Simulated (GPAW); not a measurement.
# Electron transmission: Pb chain with one B atom in line

The transmission of a Pb chain with one B atom in line, at zero bias (PBE in GPAW, DZP basis). The grey steps count the channels that the perfect lead has open at each energy, the most that could pass. The atoms stand where they were built, without relaxation. Spin–orbit coupling is left out, which changes the bands of Pb strongly. Both spins are treated alike.

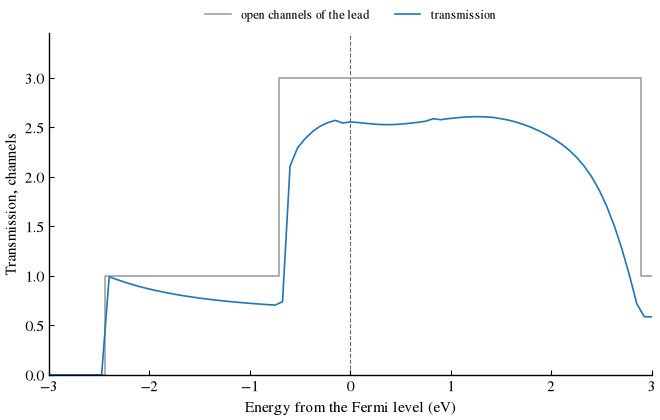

At the Fermi level the lead offers three channels for each spin, of which 2.56 get through. That makes a conductance of 2.56 G₀ (G₀ = 2e²/h). The leads are straight, evenly spaced chains, which a free chain of such atoms needn't be.

Unless a measurement is named, the values are calculated.

The run (GPAW, transmission, PBE, LCAO, BPb10, 11 atoms, k-mesh 1×1×3, basis dzp, transverse mesh 1×1) took 40 s on 1 thread of Arm Neoverse V1, shared host.
